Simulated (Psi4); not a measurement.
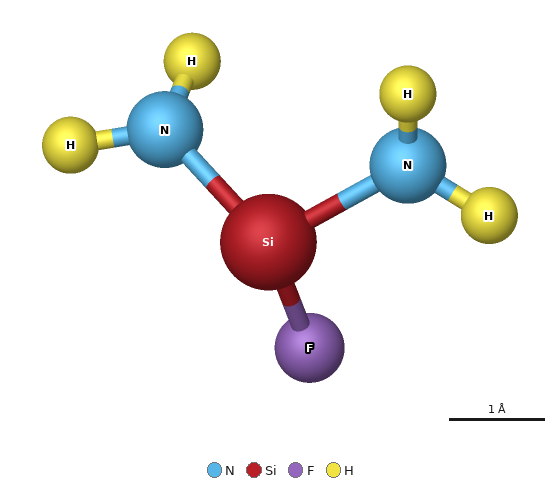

*The input geometry (ball-and-stick view, seen at a tilt).*

Single-point calculation of SiN2H4F

The run: single-point calculation of SiN2H4F, multiplicity 2, SMILES N[Si](N)F. Method and program: MP2/def2-SVP, UHF (Psi4 1.11).

The geometry comes from this level: PBE0-D4/def2-TZVP.

## Input file (calc.py)
```python
import psi4

psi4.set_memory(1600000000)
psi4.set_num_threads(1)
psi4.set_output_file('fh4n2si.out', False)

geom = psi4.geometry("""
0 2
N
Si 1 1.711909
N 2 1.700646 1 106.62746
F 2 1.611453 3 115.94856 1 -114.49313
H 1 1.007974 2 119.28819 4 -36.8377
H 1 1.007724 5 111.46747 2 145.1025
H 3 1.005457 2 121.68065 4 83.19918
H 3 1.00932 7 112.65658 2 156.78452
units angstrom
symmetry c1
""")

options = {'basis': 'def2-SVP', 'reference': 'uhf', 'num_frozen_docc': 8}
psi4.set_options(options)

E = psi4.energy('mp2', molecule=geom)
print('E =', round(E, 9))
for k, v in sorted(psi4.core.scalar_variables().items()):
    print(f'{k:45s} {v:18.10f}')
```

Hardware: 1 thread of Intel Xeon @ 2.50GHz (Skylake/Cascade Lake), 176 GiB of memory available, shared host.

Launched with:
```bash
python calc.py
```

## Log
```
Psi4 1.11 release

    SCF Algorithm Type (re)set to DF.

   => Loading Basis Set <=

    Name: DEF2-SVP
    Role: ORBITAL
    Keyword: BASIS

         ---------------------------------------------------------
                                   SCF
                              UHF Reference
                        1 Threads,   1525 MiB Core
         ---------------------------------------------------------

  ==> Geometry <==

    Molecular point group: c1
    Full point group: C1

    Geometry (in Angstrom), charge = 0, multiplicity = 2:

       Center              X                  Y                   Z               Mass
    ------------   -----------------  -----------------  -----------------  -----------------
         N           -0.315618593375     0.134217143564    -1.546927374412    14.003074004430
         SI          -0.315618593375     0.134217143564     0.164981625588    27.976926534650
         N           -0.315618593375    -1.495317267879     0.651617443462    14.003074004430
         F            1.002985503835     0.981744982277     0.538827273732    18.998403162730
         H           -0.008726290980     0.958036024883    -2.040030964126     1.007825032230
         H           -1.062039799607    -0.332515703112    -2.037359319637     1.007825032230
         H           -0.575649715890    -1.768030418094     1.583795072389     1.007825032230
         H            0.271351997102    -2.178487364747     0.196127589501     1.007825032230

  Running in c1 symmetry.

  Rotational constants: A =      0.24279  B =      0.21045  C =      0.12489 [cm^-1]
  Rotational constants: A =   7278.79595  B =   6309.15668  C =   3744.04429 [MHz]
  Nuclear repulsion =  175.078560872756128

  Charge       = 0
  Multiplicity = 2
  Electrons    = 41
  Nalpha       = 21
  Nbeta        = 20

  ==> Algorithm <==

  SCF Algorithm Type is DF.
  DIIS enabled.
  MOM disabled.
  Fractional occupation disabled.
  Guess Type is SAD.
  Energy threshold   = 1.00e-08
  Density threshold  = 1.00e-08
  Integral threshold = 1.00e-12

  ==> Primary Basis <==

  Basis Set: DEF2-SVP
    Blend: DEF2-SVP
    Number of shells: 38
    Number of basis functions: 80
    Number of Cartesian functions: 84
    Spherical Harmonics?: true
    Max angular momentum: 2

   => Loading Basis Set <=

    Name: (DEF2-SVP AUX)
    Role: JKFIT
    Keyword: DF_BASIS_SCF

  ==> Integral Setup <==

  DFHelper Memory: AOs need 0.023 GiB; user supplied 1.118 GiB.
  SCF_SUBTYPE=INCORE selected. In-core MEM_DF algorithm will be used.
  Using in-core AOs.

  ==> MemDFJK: Density-Fitted J/K Matrices <==

    J tasked:                   Yes
    K tasked:                   Yes
    wK tasked:                   No
    Memory [MiB]:              1144
    Algorithm:                 Core
    Schwarz Cutoff:           1E-12
    Mask sparsity (%):       0.7188
    Fitting Condition:        1E-10

   => Auxiliary Basis Set <=

  Basis Set: (DEF2-SVP AUX)
    Blend: DEF2-UNIVERSAL-JKFIT
    Number of shells: 137
    Number of basis functions: 431
    Number of Cartesian functions: 514
    Spherical Harmonics?: true
    Max angular momentum: 4

  Minimum eigenvalue in the overlap matrix is 1.7646139020E-02.
  Reciprocal condition number of the overlap matrix is 3.6845825659E-03.
    Using symmetric orthogonalization.

  ==> Pre-Iterations <==

  SCF Guess: Superposition of Atomic Densities via on-the-fly atomic UHF (no occupation information).

   -------------------------
    Irrep   Nso     Nmo
   -------------------------
     A         80      80
   -------------------------
    Total      80      80
   -------------------------

  ==> Iterations <==

                           Total Energy        Delta E     RMS |[F,P]|

   @DF-UHF iter SAD:  -498.51183773617214   -4.98512e+02   0.00000e+00
   @DF-UHF iter   1:  -499.25917569397700   -7.47338e-01   7.38072e-03 DIIS/ADIIS
   @DF-UHF iter   2:  -499.38279478174240   -1.23619e-01   3.92649e-03 DIIS/ADIIS
   @DF-UHF iter   3:  -499.42206781212820   -3.92730e-02   4.88234e-04 DIIS/ADIIS
   @DF-UHF iter   4:  -499.42348815997798   -1.42035e-03   8.78078e-05 DIIS
   @DF-UHF iter   5:  -499.42353740370362   -4.92437e-05   3.52262e-05 DIIS
   @DF-UHF iter   6:  -499.42354514215202   -7.73845e-06   1.47316e-05 DIIS
   @DF-UHF iter   7:  -499.42354683385418   -1.69170e-06   5.82064e-06 DIIS
   @DF-UHF iter   8:  -499.42354724252033   -4.08666e-07   2.02477e-06 DIIS
   @DF-UHF iter   9:  -499.42354729054216   -4.80218e-08   8.47273e-07 DIIS
   @DF-UHF iter  10:  -499.42354729915854   -8.61638e-09   3.54019e-07 DIIS
   @DF-UHF iter  11:  -499.42354730042479   -1.26624e-09   1.70449e-07 DIIS
   @DF-UHF iter  12:  -499.42354730077096   -3.46176e-10   6.83644e-08 DIIS
   @DF-UHF iter  13:  -499.42354730084122   -7.02585e-11   1.93628e-08 DIIS
   @DF-UHF iter  14:  -499.42354730084645   -5.22959e-12   6.50587e-09 DIIS
  Energy and wave function converged.

  ==> Post-Iterations <==

   @Spin Contamination Metric:   3.313917761E-03
   @S^2 Expected:                7.500000000E-01
   @S^2 Observed:                7.533139178E-01
   @S   Expected:                5.000000000E-01
   @S   Observed:                5.000000000E-01

    Orbital Energies [Eh]
    ---------------------

    Alpha Occupied:

       1A    -68.802804     2A    -26.250999     3A    -15.539723
       4A    -15.539698     5A     -6.165624     6A     -4.280312
       7A     -4.274417     8A     -4.273046     9A     -1.536129
      10A     -1.141904    11A     -1.113342    12A     -0.746889
      13A     -0.675886    14A     -0.670640    15A     -0.650127
      16A     -0.640042    17A     -0.621595    18A     -0.564637
      19A     -0.457061    20A     -0.423415    21A     -0.320924

    Alpha Virtual:

      22A      0.179759    23A      0.186187    24A      0.226001
      25A      0.248906    26A      0.260280    27A      0.268340
      28A      0.331658    29A      0.384161    30A      0.568074
      31A      0.607807    32A      0.635818    33A      0.655212
      34A      0.692229    35A      0.808442    36A      0.812317
      37A      0.847554    38A      0.940069    39A      0.984812
      40A      1.011229    41A      1.014353    42A      1.044289
      43A      1.074767    44A      1.119193    45A      1.147941
      46A      1.160656    47A      1.222778    48A      1.237586
      49A      1.346938    50A      1.541235    51A      1.559111
      52A      1.605052    53A      1.627350    54A      1.649027
      55A      1.861576    56A      1.893040    57A      1.988995
      58A      2.022668    59A      2.056103    60A      2.155818
      61A      2.210272    62A      2.455165    63A      2.464215
      64A      2.484576    65A      2.489754    66A      2.890782
      67A      2.931733    68A      2.965553    69A      2.982715
      70A      3.094934    71A      3.141504    72A      3.478058
      73A      3.480602    74A      3.482768    75A      3.498972
      76A      3.559310    77A      3.591891    78A      3.690063
      79A      3.728059    80A      3.969857

    Beta Occupied:

       1A    -68.796946     2A    -26.247224     3A    -15.536689
       4A    -15.534737     5A     -6.155967     6A     -4.270754
       7A     -4.269493     8A     -4.261786     9A     -1.525548
      10A     -1.130512    11A     -1.103038    12A     -0.727691
      13A     -0.671554    14A     -0.659968    15A     -0.634516
      16A     -0.629257    17A     -0.612752    18A     -0.552514
      19A     -0.426098    20A     -0.412646

    Beta Virtual:

      21A      0.085887    22A      0.189942    23A      0.200389
      24A      0.251144    25A      0.262493    26A      0.262918
      27A      0.303147    28A      0.341913    29A      0.431487
      30A      0.583655    31A      0.623444    32A      0.654828
      33A      0.688203    34A      0.725609    35A      0.812061
      36A      0.857048    37A      0.864497    38A      0.946904
      39A      0.991471    40A      1.020509    41A      1.021641
      42A      1.050591    43A      1.080124    44A      1.127386
      45A      1.153122    46A      1.170143    47A      1.230429
      48A      1.247056    49A      1.358283    50A      1.544101
      51A      1.562322    52A      1.609983    53A      1.633879
      54A      1.654488    55A      1.864700    56A      1.895800
      57A      1.990197    58A      2.024230    59A      2.060320
      60A      2.156973    61A      2.211837    62A      2.462323
      63A      2.466540    64A      2.488489    65A      2.492962
      66A      2.895317    67A      2.936477    68A      2.973431
      69A      2.989405    70A      3.099699    71A      3.146983
      72A      3.481181    73A      3.483808    74A      3.486324
      75A      3.501787    76A      3.565579    77A      3.596379
      78A      3.694006    79A      3.730796    80A      3.975838

    Final Occupation by Irrep:
              A
    DOCC [    20 ]
    SOCC [     1 ]
    NA   [    21 ]
    NB   [    20 ]

  @DF-UHF Final Energy:  -499.42354730084645

   => Energetics <=

    Nuclear Repulsion Energy =            175.0785608727561282
    One-Electron Energy =               -1040.1553145083903473
    Two-Electron Energy =                 365.6532063347877397
    Total Energy =                       -499.4235473008464510

  UHF NO Occupations:
  HONO-2 :   19  A 1.9997326
  HONO-1 :   20  A 1.9988847
  HONO-0 :   21  A 1.0000000
  LUNO+0 :   22  A 0.0011153
  LUNO+1 :   23  A 0.0002674
  LUNO+2 :   24  A 0.0001067
  LUNO+3 :   25  A 0.0000572

Computation Completed

Properties will be evaluated at   0.000000,   0.000000,   0.000000 [a0]

Properties computed using the SCF density matrix

 Multipole Moments:

 ------------------------------------------------------------------------------------
     Multipole            Electronic (a.u.)      Nuclear  (a.u.)        Total (a.u.)
 ------------------------------------------------------------------------------------

 L = 1.  Multiply by 2.5417464519 to convert [e a0] to [Debye]
 Dipole X            :          1.6523898           -2.2402985           -0.5879086
 Dipole Y            :          3.5266795           -4.0325876           -0.5059081
 Dipole Z            :          2.3738153           -2.6559135           -0.2820982
 Magnitude           :                                                    0.8253235

 ------------------------------------------------------------------------------------

	total time  =          2 seconds =       0.03 minutes

  //>>>>>>>>>>>>>>>>>>>>>>>>>>>>>>>>>>>//
  //               DFMP2               //
  //<<<<<<<<<<<<<<<<<<<<<<<<<<<<<<<<<<<//

   => Loading Basis Set <=

    Name: (DEF2-SVP AUX)
    Role: RIFIT
    Keyword: DF_BASIS_MP2

	 --------------------------------------------------------
	                          DF-MP2
	      2nd-Order Density-Fitted Moller-Plesset Theory
	              UMP2 Wavefunction,   1 Threads

	 --------------------------------------------------------

	 --------------------------------------------------------
	                 NBF =    80, NAUX =   262
	 --------------------------------------------------------
	   CLASS    FOCC     OCC    AOCC    AVIR     VIR    FVIR
	   ALPHA       8      21      13      59      59       0
	    BETA       8      20      12      60      60       0
	 --------------------------------------------------------

	-----------------------------------------------------------
	 ==================> DF-MP2 Energies <====================
	-----------------------------------------------------------
	 Reference Energy          =    -499.4235473008464510 [Eh]
	 Singles Energy            =      -0.0000000000000000 [Eh]
	 Same-Spin Energy          =      -0.1565849898303090 [Eh]
	 Opposite-Spin Energy      =      -0.4451001050473196 [Eh]
	 Correlation Energy        =      -0.6016850948776286 [Eh]
	 Total Energy              =    -500.0252323957240606 [Eh]
	-----------------------------------------------------------
	 ================> DF-SCS-MP2 Energies <==================
	-----------------------------------------------------------
	 SCS Same-Spin Scale       =       0.3333333333333333 [-]
	 SCS Opposite-Spin Scale   =       1.2000000000000000 [-]
	 SCS Same-Spin Energy      =      -0.0521949966101030 [Eh]
	 SCS Opposite-Spin Energy  =      -0.5341201260567835 [Eh]
	 SCS Correlation Energy    =      -0.5863151226668865 [Eh]
	 SCS Total Energy          =    -500.0098624235133116 [Eh]
	-----------------------------------------------------------

	total time  =          0 seconds =       0.00 minutes
```

## Standard output
```
E = -500.025232396
CURRENT CORRELATION ENERGY                         -0.6016850949
CURRENT ENERGY                                   -500.0252323957
CURRENT REFERENCE ENERGY                         -499.4235473008
CUSTOM SCS-MP2 CORRELATION ENERGY                  -0.5863151227
CUSTOM SCS-MP2 TOTAL ENERGY                      -500.0098624235
DD SOLVATION ENERGY                                 0.0000000000
HF KINETIC ENERGY                                 498.6958021870
HF POTENTIAL ENERGY                              -998.1193494878
HF TOTAL ENERGY                                  -499.4235473008
HF VIRIAL RATIO                                     2.0014592967
MP2 CORRELATION ENERGY                             -0.6016850949
MP2 DOUBLES ENERGY                                 -0.6016850949
MP2 OPPOSITE-SPIN CORRELATION ENERGY               -0.4451001050
MP2 SAME-SPIN CORRELATION ENERGY                   -0.1565849898
MP2 SINGLES ENERGY                                 -0.0000000000
MP2 TOTAL ENERGY                                 -500.0252323957
NUCLEAR REPULSION ENERGY                          175.0785608728
ONE-ELECTRON ENERGY                             -1040.1553145084
PCM POLARIZATION ENERGY                             0.0000000000
PE ENERGY                                           0.0000000000
SCF ITERATION ENERGY                             -499.4235473008
SCF ITERATIONS                                     14.0000000000
SCF TOTAL ENERGY                                 -499.4235473008
SCS-MP2 CORRELATION ENERGY                         -0.5863151227
SCS-MP2 TOTAL ENERGY                             -500.0098624235
TWO-ELECTRON ENERGY                               365.6532063348
```

## Summary

- outcome: converged
- total energy: −500.025232 hartree
- SCF energy: −499.423547 hartree
- MP2 energy: −500.025232 hartree
- correlation energy: −0.601685 hartree
- basis functions: 80
- ⟨S²⟩: 0.753
- wall time: 4.8 s
- peak memory: 0.21 GiB
